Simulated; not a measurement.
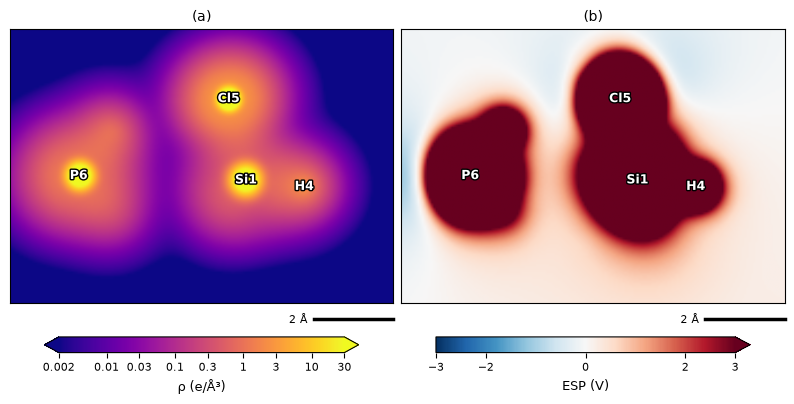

ClH$_{3}$Si···PH$_{3}$. (a) electron density; (b) electrostatic potential on the plane of atoms H4, Si1 and Cl5.

These are results of RKS BLYP-D4/6-31G*, not measurements.

```xyz
9

Si   -0.2875    0.3549   -0.2013
H    -0.4759    0.2736    1.2736
H     1.1548    0.2125   -0.5488
H    -0.8196    1.6483   -0.7178
Cl   -1.3599   -1.2048   -1.1015
P     1.4878   -3.0946    1.4318
H     0.1967   -3.1111    0.8029
H     2.0893   -2.4005    0.3260
H     1.2073   -1.8702    2.1333
```

**Interpret the plot.**

- The plane passes through Si, H, Cl and P nuclei.
- Si1···P6 (4.21 Å): the density falls to about 0.02 e/Å³ on the way (a non-bonded, intermolecular contact).
- Si–Cl (2.10 Å): ρ at the midpoint is about 0.82 e/Å³.
- Si–H (1.49 Å): ρ is about 0.79 e/Å³ halfway.
- Outside the dense part of the complex the potential is most negative (−1.0 V) near P6.

A run of the BLYP-D4/6-31G* relaxation behind this (9 atoms in its input) took 9.5 s of wall time on 2 threads of Arm Neoverse V2, with a peak memory of 0.13 GiB. The host was shared, so the time is rough. The program was a development build.
